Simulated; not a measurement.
# Nb: geometry relaxation

The run: geometry relaxation of Nb (1 atom in the cell). Method and program: DFT, PBEsol, PAW with the program's default frozen-core files, scalar-relativistic, no spin polarisation.

The structure was built on a prototype by a generator; it need not be a known phase. It belongs to a series of runs on one base structure; here: bulk cell relaxed.

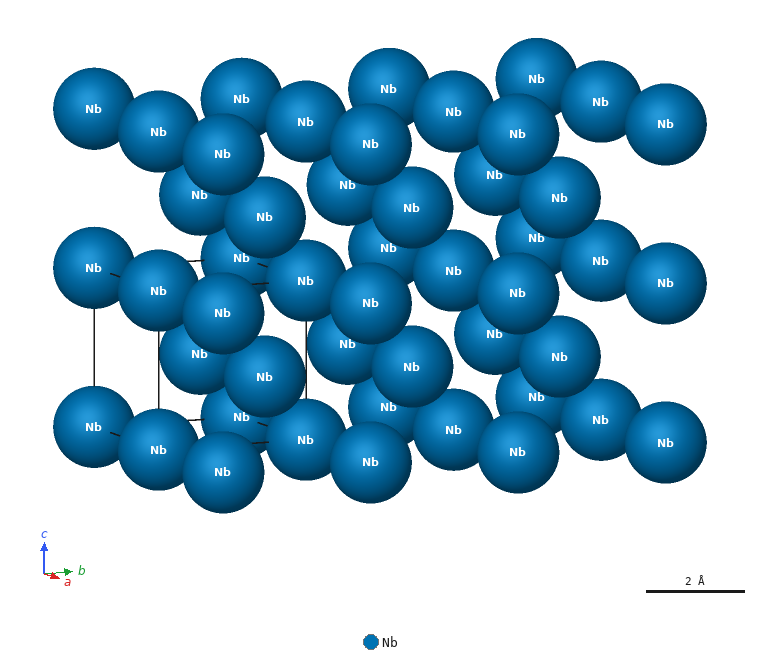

Figure 1. The starting structure (spheres-only view of the cell 2 times as large as that of the calculation, set on its symmetry axes, repeated 2 × 3 × 2, seen slightly off an axis).

The input:
```yaml
crystal:
  lattice:
    - [-1.6503519298, 1.6503519298, 1.6503519298]
    - [1.6503519298, -1.6503519298, 1.6503519298]
    - [1.6503519298, 1.6503519298, -1.6503519298]
  atoms:
    - { symbol: Nb, position: [0.0, 0.0, 0.0] }
kpoints:
  mp_grid: { grid: [18, 18, 18] }
scf:
  occupations: { method: fermi_dirac, width: 0.05 }
hamiltonian:
  xc: pbesol
  pseudopotentials: { kind: paw }
output:
  forces: true
  stress: true
relax:
  f_tol: 0.005
  max_steps: 40
  cell: {}
```

Machine: 2 threads of Arm Neoverse V1, 24 GiB of memory available, shared host.

Launch command:
```bash
dft run input.yaml --threads 2 --pin off --max-ram 4096MiB --backend cpu --events-out ev --progress --plain --runs-dir out
```

What the program printed:
```
Engine: dft, aarch64-unknown-linux-gnu
Pseudopotentials: kind: paw
Pseudopotential: Nb, paw, valence charge 13, recommended cutoff 420 eV (normal), Nb.paw
Functional definition: PBEsol
  exchange = pbesol_x
  correlation = pbesol_c
Crystal: 1 atoms, lattice volume = 17.980 Å³
Basis set: ecut = 420 eV, 369 PW (Γ), exchange–correlation on 40×40×40 points (8 copies of the dense FFT grid, shifted against one another)
Bands: 11, of which v1, the nominal top of the filled ones, is band 7 counted from 1 (6 counted from 0)
Symmetry: 48 space group operations
Space group: Im-3m (ITA 229), of the structure as read, at distance tolerance 2.6e-5 Å
k-points: 195 of 5832
Non-local potential: Nb, projectors of the file, l = 0: 3, l = 1: 2, l = 2: 2, l = 3: 1
PAW form: soft (Blöchl's): semilocal exchange-correlation on the pseudo side does not see the compensation charge
PAW frozen core: Nb, regenerated for the run's functional, and the local potential with it (the file was generated under x = pbe(κ = 0.804, μ = 0.2195149727645171), c = pbe(β = 0.06672455060314922))
PAW one-centre angular grid: Nb, 590 points (default); XC on 64 Gauss nodes
Initial density: superposition of atomic densities (neutral atoms: chi_scale 0, normalization atom), corrected by the library's trained network
Initial wavefunctions: pseudopotential atomic-orbital guess
Functional: x = pbesol(κ = 0.804, μ = 0.12345679012345678), c = pbesol(β = 0.046)
SCF iter   1: F=—  HF=-4495.454299 eV  |F-HF|=—  |Δ(HF+E_count)|=         —  Δρ=5.97e-3  dr2=5.63e-3  ethr=1.77e-3  ⟨swp⟩=5.0  Hψ=12500  notcnv=0
preconditioner: auto → none  [metal: Δε(μ)=0.007 eV  Ē_g=7.645 eV  σ=0.050 eV  W_gap=0.04  n_scr=0 (ndim 8)  ℏωp=19.6 eV  f_vac=0.000  D(μ)=1.62/eV (n_scr^D=18)]
SCF iter   2: F=—  HF=-4495.452359 eV  |F-HF|=—  |Δ(HF+E_count)|=   1.94e-3  Δρ=1.94e-3  dr2=2.46e-4  ethr=4.33e-5  ⟨swp⟩=2.5  Hψ=5127  notcnv=0  defer=16
SCF iter   3: F=—  HF=-4495.452316 eV  |F-HF|=—  |Δ(HF+E_count)|=   4.34e-5  Δρ=7.08e-4  dr2=3.11e-5  ethr=1.89e-6  ⟨swp⟩=1.0  Hψ=2117  notcnv=0  defer=16
SCF iter   4: F=—  HF=-4495.452312 eV  |F-HF|=—  |Δ(HF+E_count)|=   3.49e-6  Δρ=3.25e-5  dr2=7.46e-8  ethr=2.39e-7  ⟨swp⟩=1.0  Hψ=2167  notcnv=0  defer=16
iter 5 did not close the SCF: its close was put off for the readings that it lacked (scf_convergence_deferred on its scf_iter line)
SCF iter   5: F=-4495.452312 eV  HF=-4495.452312 eV  |F-HF|=1.10e-9  |Δ(HF+E_count)|=   9.83e-8  Δρ=4.97e-6  dr2=1.72e-9  ethr=5.74e-10  ⟨swp⟩=2.0  Hψ=3346  notcnv=0  defer=16
SCF iter   6: F=-4495.452312 eV  HF=-4495.452312 eV  |F-HF|=2.73e-12  |Δ(HF+E_count)|=  6.18e-10  Δρ=1.67e-7  dr2=1.71e-12  ethr=1.32e-11  ⟨swp⟩=1.1  Hψ=6309  notcnv=0
SCF 1 converged in 6 iterations: F = -4495.452312 eV  dr2 = 1.71e-12
  greatest PAW one-centre occupation: 0.998 electrons in one spin orbital (limit 2), on the Nb atom at site 0 (counted from 0), in its partial waves of l = 0
relax step   1: F+E_penalty+E_count = -4495.45231242 eV  Δ(F+E_penalty+E_count) = +0.000e0 eV  max|allowed force component| = 0.000e0 eV/Å  Δτ_max = 0.0000 Å  P = -4.414 GPa  Ω = 17.980 Å³  (6 SCF iters, dr2 threshold 1.00e-7 eV, accepted)
Crystal: 1 atoms, lattice volume = 16.466 Å³
Basis set: ecut = 420 eV, 321 PW (Γ), exchange–correlation on 40×40×40 points (8 copies of the dense FFT grid, shifted against one another)
Initial density: handed on by an earlier stage of this run
Initial wavefunctions: those handed on with the density
iter 1 solved again at ethr=4.95e-6 eV; its pass at ethr=3.10e-3 eV (dr2=6.44e-4 eV) is discarded
SCF iter   1: F=—  HF=-4495.419165 eV  |F-HF|=—  |Δ(HF+E_count)|=         —  Δρ=3.19e-3  dr2=6.87e-4  ethr=4.95e-6  ⟨swp⟩=1.7  Hψ=17053  notcnv=0
preconditioner: auto → none  [metal: Δε(μ)=0.009 eV  Ē_g=8.298 eV  σ=0.050 eV  W_gap=0.05  n_scr=0 (ndim 8)  ℏωp=20.5 eV  f_vac=0.000  D(μ)=1.46/eV (n_scr^D=18)]
SCF iter   2: F=—  HF=-4495.419434 eV  |F-HF|=—  |Δ(HF+E_count)|=   2.69e-4  Δρ=1.37e-3  dr2=9.83e-5  ethr=4.95e-6  ⟨swp⟩=2.0  Hψ=3151  notcnv=0
SCF iter   3: F=—  HF=-4495.419556 eV  |F-HF|=—  |Δ(HF+E_count)|=   1.22e-4  Δρ=2.85e-4  dr2=5.31e-6  ethr=7.56e-7  ⟨swp⟩=1.0  Hψ=2145  notcnv=0
SCF iter   4: F=-4495.419559 eV  HF=-4495.419559 eV  |F-HF|=2.69e-9  |Δ(HF+E_count)|=   3.22e-6  Δρ=2.42e-5  dr2=2.08e-8  ethr=7.69e-10  ⟨swp⟩=2.9  Hψ=8071  notcnv=0
SCF 2 converged in 4 iterations: F = -4495.419559 eV  dr2 = 2.08e-8
relax step   2: F+E_penalty+E_count = -4495.41955911 eV  Δ(F+E_penalty+E_count) = +3.275e-2 eV  max|allowed force component| = 0.000e0 eV/Å  Δτ_max = 0.0000 Å  P = +12.472 GPa  Ω = 16.466 Å³  energy of the carried Pulay correction = +2.077e-4 eV  (4 SCF iters, dr2 threshold 1.00e-7 eV, rejected (line search))
Crystal: 1 atoms, lattice volume = 17.558 Å³
iter 1 solved again at ethr=3.96e-6 eV; its pass at ethr=3.10e-3 eV (dr2=5.15e-4 eV) is discarded
SCF iter   1: F=—  HF=-4495.458529 eV  |F-HF|=—  |Δ(HF+E_count)|=         —  Δρ=2.35e-3  dr2=4.47e-4  ethr=3.96e-6  ⟨swp⟩=1.8  Hψ=16323  notcnv=0
preconditioner: auto → none  [metal: Δε(μ)=0.027 eV  Ē_g=7.811 eV  σ=0.050 eV  W_gap=0.13  n_scr=0 (ndim 8)  ℏωp=19.8 eV  f_vac=0.000  D(μ)=1.56/eV (n_scr^D=18)]
SCF iter   2: F=—  HF=-4495.458660 eV  |F-HF|=—  |Δ(HF+E_count)|=   1.31e-4  Δρ=9.69e-4  dr2=5.30e-5  ethr=3.44e-6  ⟨swp⟩=2.8  Hψ=3278  notcnv=0
SCF iter   3: F=—  HF=-4495.458728 eV  |F-HF|=—  |Δ(HF+E_count)|=   6.82e-5  Δρ=2.46e-4  dr2=3.92e-6  ethr=4.08e-7  ⟨swp⟩=1.0  Hψ=2145  notcnv=0
SCF iter   4: F=—  HF=-4495.458731 eV  |F-HF|=—  |Δ(HF+E_count)|=   2.89e-6  Δρ=1.53e-5  dr2=9.44e-9  ethr=3.01e-8  ⟨swp⟩=2.0  Hψ=3238  notcnv=0
SCF iter   5: F=—  HF=-4495.458731 eV  |F-HF|=—  |Δ(HF+E_count)|=   6.31e-7  Δρ=2.01e-6  dr2=2.24e-10  ethr=7.26e-11  ⟨swp⟩=2.8  Hψ=3441  notcnv=0
SCF iter   6: F=-4495.458731 eV  HF=-4495.458731 eV  |F-HF|=1.82e-12  |Δ(HF+E_count)|=  8.00e-11  Δρ=1.93e-7  dr2=2.51e-12  ethr=1.00e-12  ⟨swp⟩=5.0  Hψ=7445  notcnv=0
SCF 3 converged in 6 iterations: F = -4495.458731 eV  dr2 = 2.51e-12
relax step   3: F+E_penalty+E_count = -4495.45873143 eV  Δ(F+E_penalty+E_count) = -6.419e-3 eV  max|allowed force component| = 0.000e0 eV/Å  Δτ_max = 0.0000 Å  P = -0.344 GPa  Ω = 17.558 Å³  energy of the carried Pulay correction = +5.611e-5 eV  (6 SCF iters, accepted)
Crystal: 1 atoms, lattice volume = 17.525 Å³
iter 1 solved again at ethr=2.04e-9 eV; its pass at ethr=3.10e-3 eV (dr2=2.65e-7 eV) is discarded
SCF iter   1: F=—  HF=-4495.458771 eV  |F-HF|=—  |Δ(HF+E_count)|=         —  Δρ=6.90e-5  dr2=3.35e-7  ethr=2.04e-9  ⟨swp⟩=2.8  Hψ=15798  notcnv=0
preconditioner: auto → none  [metal: Δε(μ)=0.012 eV  Ē_g=7.816 eV  σ=0.050 eV  W_gap=0.06  n_scr=0 (ndim 8)  ℏωp=19.8 eV  f_vac=0.000  D(μ)=1.56/eV (n_scr^D=18)]
SCF iter   2: F=-4495.458772 eV  HF=-4495.458772 eV  |F-HF|=5.48e-8  |Δ(HF+E_count)|=   4.78e-7  Δρ=3.06e-5  dr2=5.54e-8  ethr=7.69e-10  ⟨swp⟩=2.9  Hψ=7570  notcnv=0
SCF 4 converged in 2 iterations: F = -4495.458772 eV  dr2 = 5.54e-8
relax step   4: F+E_penalty+E_count = -4495.45877197 eV  Δ(F+E_penalty+E_count) = -4.054e-5 eV  max|allowed force component| = 0.000e0 eV/Å  Δτ_max = 0.0000 Å  P = -0.005 GPa  Ω = 17.525 Å³  energy of the carried Pulay correction = +6.056e-5 eV  (2 SCF iters, dr2 threshold 1.00e-7 eV, accepted)
Initial wavefunctions: pseudopotential atomic-orbital guess (no wavefunctions were taken with the density)
iter 1 solved again at ethr=1.95e-8 eV; its pass at ethr=3.10e-3 eV (dr2=2.54e-6 eV) is discarded
SCF iter   1: F=—  HF=-4495.458712 eV  |F-HF|=—  |Δ(HF+E_count)|=         —  Δρ=3.67e-5  dr2=7.76e-8  ethr=1.95e-8  ⟨swp⟩=3.0  Hψ=18924  notcnv=0
SCF iter   2: F=—  HF=-4495.458712 eV  |F-HF|=—  |Δ(HF+E_count)|=   2.11e-7  Δρ=1.66e-5  dr2=1.52e-8  ethr=5.97e-10  ⟨swp⟩=1.0  Hψ=2145  notcnv=0
SCF iter   3: F=—  HF=-4495.458712 eV  |F-HF|=—  |Δ(HF+E_count)|=   1.38e-8  Δρ=1.50e-6  dr2=2.46e-10  ethr=1.17e-10  ⟨swp⟩=2.0  Hψ=3317  notcnv=0
SCF iter   4: F=-4495.458712 eV  HF=-4495.458712 eV  |F-HF|=6.37e-12  |Δ(HF+E_count)|=  2.27e-11  Δρ=4.13e-7  dr2=6.79e-12  ethr=1.00e-12  ⟨swp⟩=3.8  Hψ=9193  notcnv=0
SCF 5 converged in 4 iterations: F = -4495.458712 eV  dr2 = 6.79e-12
relax step   5: F+E_penalty+E_count = -4495.45871199 eV  Δ(F+E_penalty+E_count) = +5.998e-5 eV  max|allowed force component| = 0.000e0 eV/Å  Δτ_max = 0.0000 Å  P = -0.007 GPa  Ω = 17.525 Å³  stress off target by 6.74e-3 GPa  SCF on the basis re-selected at this cell (its energy is not comparable with the rows above)  (4 SCF iters)
```

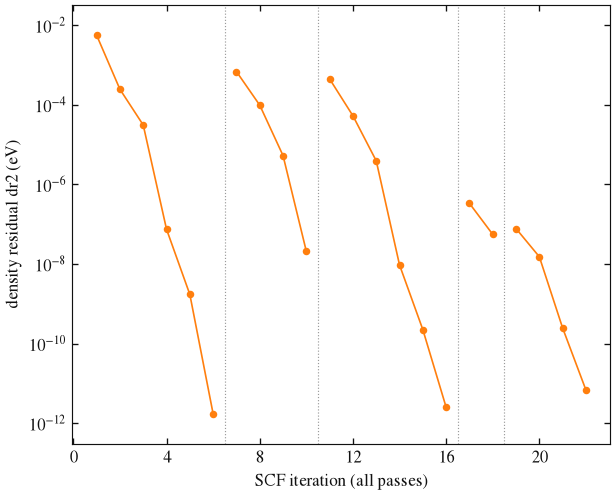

Figure 2. Convergence of the self-consistent field: density residual dr2 against the SCF iteration. The dotted lines part the SCF passes of the relaxation: geometry steps, rejected trials and re-solves on a re-selected basis. The 5 passes take 2 to 6 iterations each, 22 in all.

```
basis re-selected at this cell: Δ(F+E_penalty+E_count) = +5.998e-5 eV, ΔP = -0.001 GPa vs the last step (what re-selecting the basis moved, of the pressure what is left beyond the Pulay correction that the steps carried, after the strain that the cell walked since its last selection, with what the two solves' SCF thresholds leave and, on support functions, any second-order correction that the steps lacked; it is no measure of the basis error at this ecutwfc). This SCF's stress stands 6.74e-3 GPa from its target on what of the cell is left free (relax.cell.stress_tol is 5.00e-2 GPa) and its largest allowed force component is 0.00e0 eV/Å (relax.f_tol is 5.00e-3 eV/Å): within both
SCF converged after 4 iterations
Free energy (F): -4495.458712 eV
Harris-Foulkes:  -4495.458712 eV  (|F-HF|=6.37e-12)
Internal energy: -4495.445821 eV  (E = F + TS)
E sigma→0 (E₀):  -4495.452266 eV
Entropy (-TS):   -0.012891 eV (-12.891 meV/atom)
Fermi energy:    18.200181 eV
--- Per-component energies (eV) ---
  E_band       = -61.029413
  E_kinetic    = 396.090438
  E_local      = -678.585868  (includes V_loc(G=0)·N_el)
  E_nonlocal   = 121.813539
  E_hartree    = 210.872392
  E_xc         = -174.860370
  E_vxc        = -213.010406  (∫ρ·V_xc dr)
  E_paw        = -3017.887517  (= ΣΔE_a)
  E_vpaw       = -109.081902  (= ΣTr[D̂ρ^β])
  E_aug_tail   = 0.000006  (compensation charges beyond the density's cutoff)
  E_ewald      = -1353.077150
  E_core_change = 0.188709  (= ΣΔE_core)
  E_smearing   = -0.012891  (= −TS)
  E_closure    = 0.000000  (closes the sum)
  Σ components = -4495.458712   (vs F -4495.458712, Δ=0.00e0)
--- Forces (eV/Å), atoms counted from 1 ---
  atom   1  Nb     0.00000000     0.00000000    -0.00000000
  max |Σ_I F_I| component: 2.98e-32 eV/Å
--- Stress (GPa, compression-positive) ---
       -0.006740      -0.000000       0.000000
        0.000000      -0.006740       0.000000
        0.000000       0.000000      -0.006740
  P = ⅓ Tr σ = -0.0067 GPa (-0.067 kbar)
--- Relaxed structure (4 steps of the walk, 3 accepted, 1 SCFs on fresh bases) ---
  F+E_penalty+E_count = -4495.45871199 eV   max|allowed force component| = 0.000e0 eV/Å   (the final SCF, on the basis selected at the relaxed cell)
  cell:  # Å, volume = 17.5250 Å³
    - [-1.6363110713391453, 1.6363110713391453, 1.6363110713391453]
    - [1.6363110713391453, -1.6363110713391453, 1.6363110713391453]
    - [1.6363110713391453, 1.6363110713391453, -1.6363110713391453]
  atoms:
    - { symbol: Nb, position: [0.0, 0.0, 0.0] }
```

Trajectory as extended XYZ (Å, eV, eV/Å), 5 frames, from step=1 to step=5:
```
1
Lattice="-1.6504 1.6504 1.6504 1.6504 -1.6504 1.6504 1.6504 1.6504 -1.6504" Properties=species:S:1:pos:R:3:forces:R:3 step=1 energy=-4495.45231 pressure_GPa=-4.41
Nb    0.0000    0.0000    0.0000    0.0000   0.0000   0.0000
1
Lattice="-1.6027 1.6027 1.6027 1.6027 -1.6027 1.6027 1.6027 1.6027 -1.6027" Properties=species:S:1:pos:R:3:forces:R:3 step=2 energy=-4495.41956 pressure_GPa=12.47 accepted=F
Nb    0.0000    0.0000    0.0000    0.0000   0.0000   0.0000
1
Lattice="-1.6373 1.6373 1.6373 1.6373 -1.6373 1.6373 1.6373 1.6373 -1.6373" Properties=species:S:1:pos:R:3:forces:R:3 step=3 energy=-4495.45873 pressure_GPa=-0.34
Nb    0.0000    0.0000    0.0000    0.0000   0.0000   0.0000
1
Lattice="-1.6363 1.6363 1.6363 1.6363 -1.6363 1.6363 1.6363 1.6363 -1.6363" Properties=species:S:1:pos:R:3:forces:R:3 step=4 energy=-4495.45877 pressure_GPa=-0.01
Nb    0.0000    0.0000    0.0000    0.0000   0.0000   0.0000
1
Lattice="-1.6363 1.6363 1.6363 1.6363 -1.6363 1.6363 1.6363 1.6363 -1.6363" Properties=species:S:1:pos:R:3:forces:R:3 step=5 energy=-4495.45871 pressure_GPa=-0.01
Nb    0.0000    0.0000    0.0000    0.0000   0.0000   0.0000
```

Summary:

| quantity | value |
| --- | --- |
| outcome | converged |
| space group (tolerance 0.01 Å) | Im-3m (229) |
| electrons treated | 13 |
| free energy | −4495.4587 eV |
| Fermi energy | 18.200 eV |
| pressure | −0.01 GPa |
| final volume | 17.52 Å³ |
| largest force (length of the vector) at the end | under 0.001 eV/Å |
| final cell | a = 2.834 Å, b = 2.834 Å, c = 2.834 Å, α = 109.47°, β = 109.47°, γ = 109.47° |
| wall time | 5 s (CPU time 9.4 s) |
| peak memory | 0.31 GiB |
